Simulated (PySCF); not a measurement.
C₅H₃BrF (SMILES FC1=C/C(=[C]/Br)C1) (doublet)

```xyz
10

F    -2.6293    0.5101   -0.1815
C    -1.3628    0.1171   -0.1013
C    -0.7542   -1.0725   -0.0909
C     0.5701   -0.4516    0.0259
C     1.7901   -0.8787    0.1054
Br    3.4539   -0.1546    0.2581
C    -0.1215    0.9495    0.0138
H    -1.0679   -2.0953   -0.1417
H     0.1311    1.5664   -0.8463
H    -0.0006    1.5143    0.9359
```

Geometry: GFN2-xTB.

Theory: UKS B3LYP, def2-TZVP-core on Br, pcH-1 on C F H, non-relativistic, mean-field spin-orbit, GIAO (PySCF 2.14.0, density-fitted response routines).

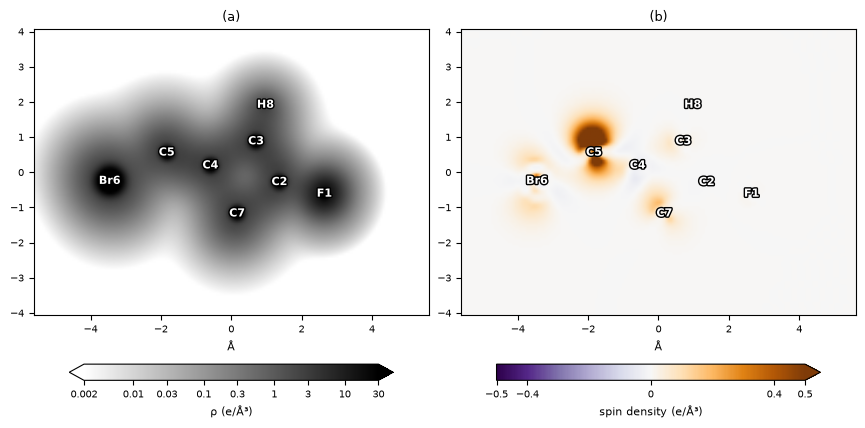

Figure 1. (a) electron density; (b) spin density on the plane of atoms F1, C2 and C3.

Interpret the plot.

The plane passes through F, C, Br and H nuclei. C–C (1.30 Å): the density is about 2.4 e/Å³ at the midpoint. C–F (1.33 Å): ρ is about 2.3 e/Å³ halfway. C–Br (1.82 Å): ρ at the midpoint is about 1.3 e/Å³. C–H (1.07 Å): ρ is about 2.1 e/Å³ halfway. C–C (1.34 Å): ρ is about 2.3 e/Å³ halfway. The unpaired spin (1 electron) lies mostly on C5 (about 0.7) and Br6 (about 0.2), in electrons by Hirshfeld's partition.

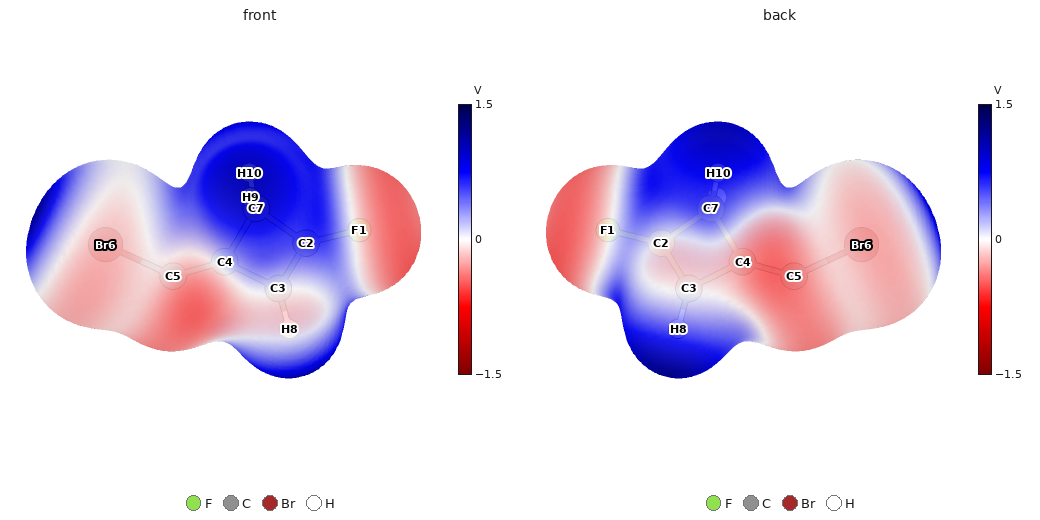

Figure 2. The molecular electrostatic potential painted on the density surface at 0.002 e/bohr³, seen from the front and from behind; red is negative and blue positive.

Which sites attract a positive test charge, and which a negative one?

A positive charge is drawn to the negative regions and a negative charge to the positive ones. The most negative region (about −0.5 V, or −12 kcal/mol for a unit charge) lies over F1, C4 and C5, the most positive (about +1.2 V, or +28 kcal/mol for a unit charge) over Br6 and H8. Br6 shows a σ-hole: about +1.1 V, or +25 kcal/mol for a unit charge at the tip opposite its bond, against about −0.2 V on its flanks.

Timing: the PySCF run behind this (10 atoms in its input) took 2.7 min of wall time on one thread of Arm Neoverse V1, with a peak memory of 1.1 GiB. The host was shared, so the time is rough.
